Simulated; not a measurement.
# The perfect armchair MoS2 nanoribbon (N = 5, bare edges), part 2 of 4

Aim: is the armchair MoS2 nanoribbon (N = 5, bare edges) a metal or a semiconductor?

DFT PBE, plane waves, PAW; relaxation of a wire's period (the session's first sound run).

So far. Step 2 (Relaxation of atoms and period): The cell's length comes to 5.444 Å with no moment.

## (3) The wire at its relaxed period

This step: DFT PBE, plane waves, PAW; channels and complex bands of a perfect wire.

At the relaxed period the Bloch states of the perfect wire are found at each energy: those that move forward count the open channels, and those that decay describe how a disturbance dies away inside the wire itself. An energy step of 0.035 eV is under the 0.039 eV that the program asks for its thermal average at 300 K.

Input file input.yaml:

```yaml
crystal:
  lattice:
    - [13.36, 0.0, 0.0]
    - [0.0, 10.12, 0.0]
    - [0.0, 0.0, 5.4439758386]
  atoms:
    - { symbol: Mo, position: [0.275221377, 0.5, 0.021808392] }
    - { symbol: Mo, position: [0.5, 0.5, 0.988362997] }
    - { symbol: Mo, position: [0.724778623, 0.5, 0.021808392] }
    - { symbol: S, position: [0.25518499, 0.653912728, 0.325597363] }
    - { symbol: S, position: [0.25518499, 0.346087272, 0.325597363] }
    - { symbol: S, position: [0.5, 0.648281373, 0.33512031] }
    - { symbol: S, position: [0.5, 0.351718627, 0.33512031] }
    - { symbol: S, position: [0.74481501, 0.653912728, 0.325597363] }
    - { symbol: S, position: [0.74481501, 0.346087272, 0.325597363] }
    - { symbol: Mo, position: [0.374134878, 0.5, 0.508371775] }
    - { symbol: Mo, position: [0.625865122, 0.5, 0.508371775] }
    - { symbol: S, position: [0.381363683, 0.658586447, 0.827994982] }
    - { symbol: S, position: [0.381363683, 0.341413553, 0.827994982] }
    - { symbol: S, position: [0.618636317, 0.658586447, 0.827994982] }
    - { symbol: S, position: [0.618636317, 0.341413553, 0.827994982] }
kpoints:
  mp_grid: { grid: [1, 1, 15] }
  band_path: { path: ["Γ", Z], npoints: 50 }
scf:
  occupations: { method: fermi_dirac, width: 0.05 }
hamiltonian:
  xc: pbe
output:
  transmission:
    e_range: [-2, 2]
    de: 0.035
    kmesh: [1, 1]
    reduced_basis: true
    leads: [[0, 0]]
  dos: { e_range: [-5, 4] }
  write_potential: true
  write_density: true
  volumetric_format: npy
  elf: true
```

The run is started by

```
$ dft run input.yaml --threads 8 --pin off --max-ram 16384MiB --backend cpu --events-out ev --progress --plain --runs-dir out
```

Numbers of over 12 decimals in the logs are rounded to 6 here.

The program printed:

```text
[...]
Crystal: 15 atoms, lattice volume = 736.043 Å³
Basis set: ecut = 420 eV, 14387 PW (Γ)
Bands: 80, of which v1, the nominal top of the filled ones, is band 65 counted from 1 (64 counted from 0)
Symmetry: 4 space group operations
[...]
k-points: 8 of 15 (time reversal used)
[...]
SCF iter   1: F=—  HF=-33806.329830 eV  |F-HF|=—  |Δ(HF+E_count)|=         —  Δρ=9.90e-3  dr2=9.99e-1  ethr=1.77e-3  ⟨swp⟩=7.9  Hψ=2841  notcnv=0  defer=8
[...]
SCF iter  10: F=-33806.221915 eV  HF=-33806.221915 eV  |F-HF|=1.78e-8  |Δ(HF+E_count)|=   2.44e-7  Δρ=1.84e-6  dr2=3.82e-8  ethr=7.69e-11  ⟨swp⟩=10.0  Hψ=1921  notcnv=0
SCF 1 converged in 10 iterations: F = -33806.221915 eV  dr2 = 3.82e-8
[...]
NSCF: frozen V_eff on 51 k-points
transmission: 7 of 42 steps passed
transmission: 14 of 42 steps passed
[...]
transmission: 42 of 42 steps passed
WARN: The output density's exchange-correlation potential varies sharply where the density is thin. Do not read a vacuum level from v_tot or v_xc, or from such a field of the output density. On a cell that repeats whose density bears no net charge and no dipole along the vacuum's axis use v_es (v_loc + v_h of the components); under efield.dipole_correction with no amplitude use v_es + v_field, which holds any externa [...]
Second SCF, for the conductance: iteration 1, dr2 3.346e-5 eV
Second SCF, for the conductance: iteration 2, dr2 8.113e-5 eV
Second SCF, for the conductance: iteration 3, dr2 1.256e-5 eV
Second SCF, for the conductance: iteration 4, dr2 2.957e-6 eV
Second SCF, for the conductance: iteration 5, dr2 1.106e-7 eV
Second SCF, for the conductance: iteration 6, dr2 9.138e-8 eV
transmission: 7 of 42 steps passed
transmission: 14 of 42 steps passed
[...]
transmission: 42 of 42 steps passed
SCF converged after 10 iterations
Free energy (F): -33806.221915 eV
[...]
Internal energy: -33806.215408 eV  (E = F + TS)
E sigma→0 (E₀):  -33806.218661 eV
Entropy (-TS):   -0.006507 eV (-0.434 meV/atom)
Fermi energy:    0.587325 eV
[...]
--- Band table (eV; the first three rows and the last of 8) ---
  k-point 0: bands = [... 61 lower, -0.0747, 0.1573, 0.2729, 0.3149, 0.8876, 0.9096, 0.9337, 1.0579, ... 11 higher]
  k-point 1: bands = [... 61 lower, -0.0691, 0.1603, 0.2734, 0.3040, 0.9031, 0.9180, 0.9460, 1.0601, ... 11 higher]
  k-point 2: bands = [... 61 lower, -0.0603, 0.1751, 0.2668, 0.2731, 0.8849, 0.9905, 1.0005, 1.0684, ... 11 higher]
  k-point 7: bands = [... 61 lower, -0.1162, 0.1732, 0.2885, 0.3045, 0.8650, 1.1377, 1.3586, 1.4285, ... 11 higher]
--- Transmission ---
  basis      : 1181 plane waves across, 7 finite elements along
  points     : 1, standing for a mesh of 1 x 1
  filling    : by a second SCF (6 iterations) under fermi_dirac of width 0.025852 eV on a mesh of 1 x 1 x 15, whose Fermi level is 0.580334 eV
  energies   : 115 from -2.000000 to 1.990000 eV about the Fermi level, 0.035000 eV apart; the leads are filled to 0.000000 eV, and channels, transmission and decay are at -0.005000 eV
  crystal 0  : S10Mo5, at the sites [0, 0], period 5.4440 Å: whole cells are its period
    offset         : up to 0.0000 Å between an atom of the period and one for which it stands
    filled         : 0.2 meV under the level at which it is neutral
    channels       : 0.000000e0 a spin
    conductance    : 8.5919e9 S/m² at 300 K; may be off by some 1.6 % by where its bands' edges are placed, 0.1 % from the distance to neutral
    slowest decay  : 0.1930 /Å at (0.0000, 0.0000)
```

Wall time 11 min (8 threads of Intel Xeon Platinum 8559C (Emerald Rapids), shared host); peak memory 3.7 GiB; 48 min of CPU time.

The column dr2 measures how far the density is from self-consistency, as an energy; F and HF (Harris–Foulkes) agree once it is small.

Numbers from this step:

- energy at zero smearing: -33806.2187 eV
- channels at the energy nearest the Fermi level, one spin: 0
- conductance of the lead as this run defines it: 1.50e-4 G₀
- slowest decay in the lead at the energy nearest the Fermi level: 0.193 Å⁻¹
- band gap: 0.5239 eV

Table of open channels of the lead, one spin by energy, zero at the Fermi level:

```tsv
energy (eV)	open channels of the lead, one spin
-2.000	5
-1.510	0
-0.985	1
-0.495	0
-0.005	0
0.485	3
1.010	2
1.500	0
```

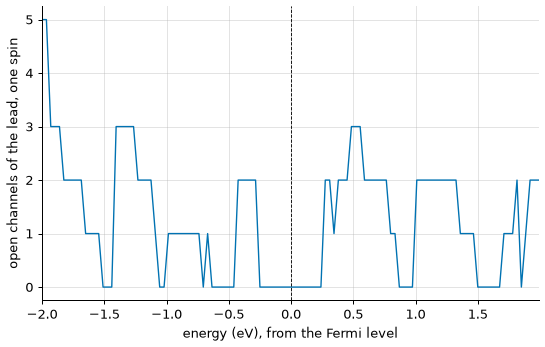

Open channels of the lead, one spin against energy.

The slowest values at each energy, most degenerate partners merged, listed up to 1.5 1/Å. Table of Im kz of the slowest decaying states by energy, zero at the Fermi level:

```tsv
energy (eV)	decay 1 (Å⁻¹)	decay 2 (Å⁻¹)	decay 3 (Å⁻¹)	decay 4 (Å⁻¹)
-2.000	0.200	0.223	0.237	0.266
-1.510	0.0564	0.0886	0.137	0.181
-0.985	0.135	0.158	0.190	0.244
-0.495	0.150	0.187	0.193	0.198
-0.005	0.193	0.215	0.232	0.252
0.485	0.218	0.231	0.244	0.257
1.010	0.126	0.247	0.292	0.304
1.500	0.0410	0.210	0.254	0.256
```

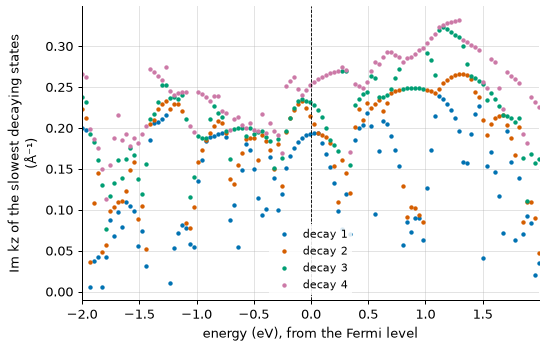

Im kz of the slowest decaying states, plotted against energy.

Electronic bands along the path, in eV, zero at the Fermi level:

```tsv
point	band 62	band 63	band 64	band 65	band 66	band 67	band 68	band 69
Γ	-0.66	-0.43	-0.31	-0.27	0.30	0.32	0.35	0.47
Z	-0.70	-0.41	-0.30	-0.28	0.28	0.55	0.78	0.84
```

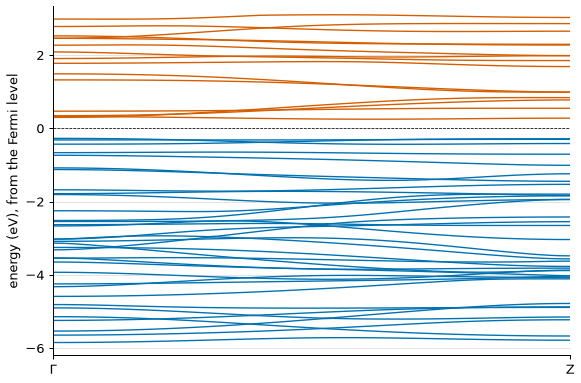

Electronic bands along the path; lines of filled and empty bands in two colours.

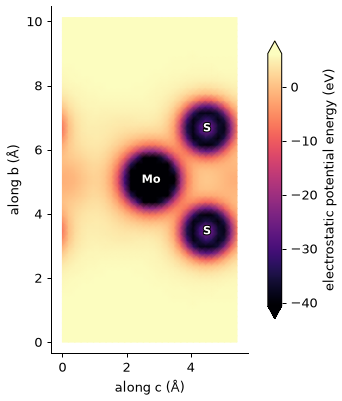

Electrostatic potential energy in the cb plane at fractional x = 0.374, with atoms of Mo and S within 0.2 Å of it. With pseudopotentials it is smooth inside the atoms' cores, unlike the true potential.

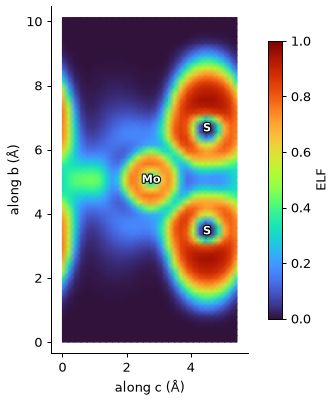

ELF in the cb plane at fractional x = 0.374, with atoms of Mo and S within 0.2 Å of it. It is the smooth field of the valence electrons, not physical close to the nuclei.

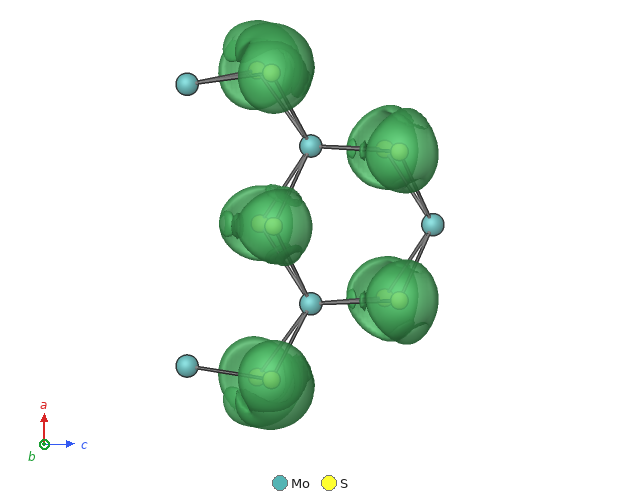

Surface of ELF = 0.85.

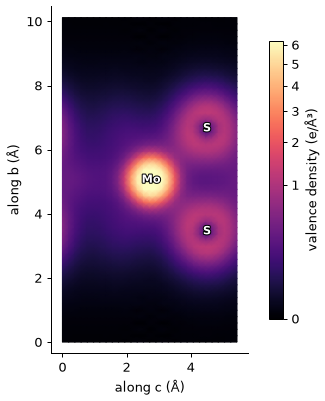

Valence density in the cb plane at fractional x = 0.374, with atoms of Mo and S within 0.2 Å of it. It is the smooth field of the valence electrons, not physical close to the nuclei. The colour scale is stretched toward low values.

By hand: the program gives 8.5919 × 10^9 S/m² over the cell's cross-section of 135.20 Å² = 1.352 × 10^-18 m², so one cell conducts 1.162 × 10^-8 S. Divided by G0 = 2e²/h = 7.748 × 10^-5 S this is 1.5e-4 G0, a resistance of 86084 kΩ.

At the computed energy nearest the Fermi level there are 0 channels a spin, and the thermal average gives 1.5e-4 G₀; the gap is 0.52 eV.

## (4) Levels at the same atoms, level LDA, cutoff 420 eV

This step: DFT LDA, plane waves, PAW; bands of a perfect wire at the PBE geometry.

The atoms stay at the PBE geometry and the functional changes. At fixed atoms LDA and the gradient-corrected functionals usually give like bands; this run checks that. Against the first PBE run of this kind, the mesh along the wire has 12 points against 15.

Changes to input.yaml since step 3:

```diff
@@ -22,3 +22,3 @@
 kpoints:
-  mp_grid: { grid: [1, 1, 15] }
+  mp_grid: { grid: [1, 1, 12] }
   band_path: { path: ["Γ", Z], npoints: 50 }
@@ -27,14 +27,2 @@
 hamiltonian:
-  xc: pbe
-output:
-  transmission:
-    e_range: [-2, 2]
-    de: 0.035
-    kmesh: [1, 1]
-    reduced_basis: true
-    leads: [[0, 0]]
-  dos: { e_range: [-5, 4] }
-  write_potential: true
-  write_density: true
-  volumetric_format: npy
-  elf: true
+  xc: lda
```

The program printed:

```text
[...]
Crystal: 15 atoms, lattice volume = 736.043 Å³
Basis set: ecut = 420 eV, 14387 PW (Γ)
Bands: 80, of which v1, the nominal top of the filled ones, is band 65 counted from 1 (64 counted from 0)
Symmetry: 4 space group operations
[...]
k-points: 7 of 12 (time reversal used)
[...]
SCF iter   1: F=—  HF=-32914.341721 eV  |F-HF|=—  |Δ(HF+E_count)|=         —  Δρ=9.74e-3  dr2=8.25e-1  ethr=1.77e-3  ⟨swp⟩=7.9  Hψ=2471  notcnv=0  defer=8
[...]
SCF iter  10: F=-32914.210767 eV  HF=-32914.210767 eV  |F-HF|=5.73e-9  |Δ(HF+E_count)|=   1.46e-7  Δρ=1.48e-6  dr2=2.54e-8  ethr=7.69e-11  ⟨swp⟩=9.4  Hψ=1392  notcnv=0
SCF 1 converged in 10 iterations: F = -32914.210767 eV  dr2 = 2.54e-8
[...]
SCF converged after 10 iterations
Free energy (F): -32914.210767 eV
[...]
Internal energy: -32914.199448 eV  (E = F + TS)
E sigma→0 (E₀):  -32914.205107 eV
Entropy (-TS):   -0.011320 eV (-0.755 meV/atom)
Fermi energy:    0.346117 eV
[...]
--- Band table (eV; the first three rows and the last of 7) ---
  k-point 0: bands = [... 61 lower, -0.2821, -0.0481, 0.0612, 0.0985, 0.6210, 0.6492, 0.6661, 0.7933, ... 11 higher]
  k-point 1: bands = [... 61 lower, -0.2730, -0.0433, 0.0612, 0.0827, 0.6375, 0.6696, 0.6863, 0.7951, ... 11 higher]
  k-point 2: bands = [... 61 lower, -0.2641, -0.0154, 0.0268, 0.0591, 0.6060, 0.7623, 0.7944, 0.8062, ... 11 higher]
  k-point 6: bands = [... 61 lower, -0.3281, -0.0381, 0.0754, 0.1080, 0.5867, 0.8706, 1.1155, 1.1943, ... 11 higher]
```

Run time: 13 s. Hardware: 8 threads; peak memory 3.6 GiB; 1.7 min of CPU time.

This step gave:

```
energy at zero smearing : -32914.2051 eV
band gap                : 0.4510 eV
```

Electronic bands along the path, in eV, zero at the Fermi level:

```tsv
point	band 62	band 63	band 64	band 65	band 66	band 67	band 68	band 69
Γ	-0.63	-0.39	-0.28	-0.25	0.27	0.30	0.32	0.45
Z	-0.67	-0.38	-0.27	-0.24	0.24	0.52	0.77	0.85
```

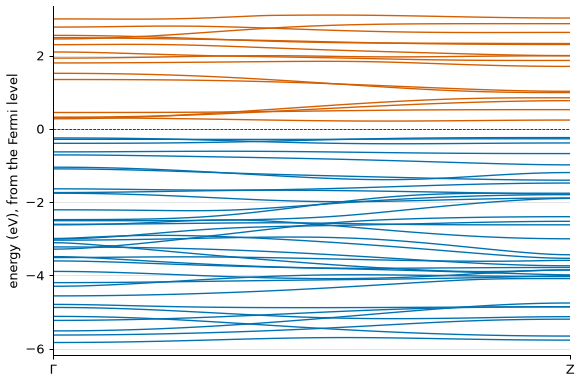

Electronic bands along the path; lines of filled and empty bands in two colours.

The gap is 0.451 eV, against 0.524 eV under PBE at the relaxed period.

## (5) Levels at the same atoms, level PBEsol, cutoff 420 eV

This step: DFT PBEsol, plane waves, PAW; bands of a perfect wire at the PBE geometry.

The atoms stay at the PBE geometry and the functional changes. At fixed atoms LDA and the gradient-corrected functionals usually give like bands; this run checks that. Against the first PBE run of this kind, the mesh along the wire has 12 points against 15.

Changes to input.yaml since step 4:

```diff
@@ -27,2 +27,2 @@
 hamiltonian:
-  xc: lda
+  xc: pbesol
```

The program printed:

```text
[...]
Crystal: 15 atoms, lattice volume = 736.043 Å³
Basis set: ecut = 420 eV, 14387 PW (Γ)
Bands: 80, of which v1, the nominal top of the filled ones, is band 65 counted from 1 (64 counted from 0)
Symmetry: 4 space group operations
[...]
k-points: 7 of 12 (time reversal used)
[...]
--- Band table (eV; the first three rows and the last of 7) ---
  k-point 0: bands = [... 61 lower, -0.1109, 0.1238, 0.2320, 0.2778, 0.8373, 0.8487, 0.8786, 0.9968, ... 11 higher]
  k-point 1: bands = [... 61 lower, -0.1026, 0.1286, 0.2320, 0.2595, 0.8381, 0.8856, 0.9002, 1.0000, ... 11 higher]
  k-point 2: bands = [... 61 lower, -0.0950, 0.1557, 0.2002, 0.2298, 0.8100, 0.9770, 1.0097, 1.0138, ... 11 higher]
  k-point 6: bands = [... 61 lower, -0.1574, 0.1309, 0.2433, 0.2749, 0.8003, 1.0772, 1.3300, 1.3842, ... 11 higher]
[key lines of the parts left out:]
SCF converged after 10 iterations
Free energy (F): -33341.781126 eV
Fermi energy:    0.536453 eV
```

It took 14 s on 8 threads; peak memory 3.6 GiB; 1.8 min of CPU time.

The gap is 0.494 eV, against 0.524 eV under PBE at the relaxed period.

## (6) Another level of theory, level r2SCAN, cutoff 500 eV

This step: DFT r2SCAN, plane waves, PAW; bands of a perfect wire at the PBE geometry.

The atoms stay at the PBE geometry and the functional changes. r2SCAN also reads the kinetic-energy density; it often gives larger moments and wider gaps than PBE, at a higher cost. Against the first PBE run of this kind, the cutoff is 500 eV against 420 and the mesh along the wire has 12 points against 15.

Changes to input.yaml since step 5:

```diff
@@ -27,2 +27,2 @@
 hamiltonian:
-  xc: pbesol
+  xc: r2scan
```

The program printed:

```text
[...]
Crystal: 15 atoms, lattice volume = 736.043 Å³
Basis set: ecut = 500 eV, 18651 PW (Γ), exchange–correlation on 400×300×160 points (64 copies of the dense FFT grid, shifted against one another)
Bands: 80, of which v1, the nominal top of the filled ones, is band 65 counted from 1 (64 counted from 0)
Symmetry: 4 space group operations
[...]
k-points: 7 of 12 (time reversal used)
[...]
--- Band table (eV; the first three rows and the last of 7) ---
  k-point 0: bands = [... 61 lower, -0.2645, -0.0266, 0.0886, 0.1339, 0.8743, 0.9134, 0.9142, 1.0739, ... 11 higher]
  k-point 1: bands = [... 61 lower, -0.2576, -0.0204, 0.0903, 0.1138, 0.9049, 0.9194, 0.9336, 1.0796, ... 11 higher]
  k-point 2: bands = [... 61 lower, -0.2512, 0.0064, 0.0554, 0.0920, 0.8835, 1.0015, 1.0371, 1.0983, ... 11 higher]
  k-point 6: bands = [... 61 lower, -0.3025, -0.0009, 0.1160, 0.1200, 0.8916, 1.1648, 1.3279, 1.3733, ... 11 higher]
[key lines of the parts left out:]
SCF converged after 12 iterations
Free energy (F): -33902.242444 eV
Fermi energy:    0.502971 eV
```

Run time: 25 s. Hardware: 8 threads; peak memory 5.3 GiB; 3.3 min of CPU time.

The gap is 0.728 eV, against 0.524 eV under PBE at the relaxed period.

## (7) Side by side

Times are for 8 threads of Intel Xeon Platinum 8559C (Emerald Rapids), shared host. The runs compared:

```tsv
no.	level	band gap (eV)	time	memory (GiB)
1	LDA	0.4510	13 s	3.6
2	PBEsol	0.4937	14 s	3.6
3	r2SCAN	0.7276	25 s	5.3
```

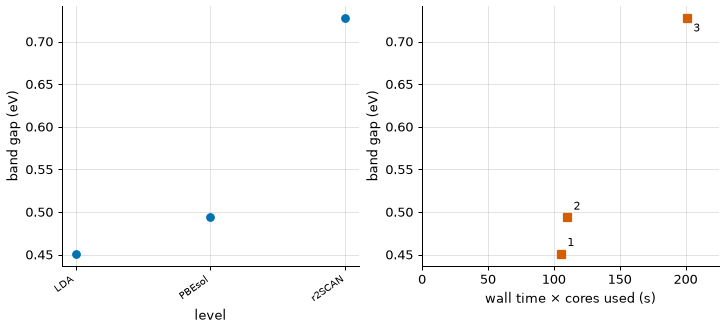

The series as plots; the last panel sets the first result against cost, with the runs numbered as in the table.

(Part 2 of 4 ends here.)

[Logs are printed without paths, hosts, clocks, repeated set-up lines and the standing remarks that a program may print on its own settings, such as how far it seeks lower states.]

[Hosts, paths, dates, database ids (printed as entryN), source tags and the programs' standing remarks are cut or masked in the printed files.]
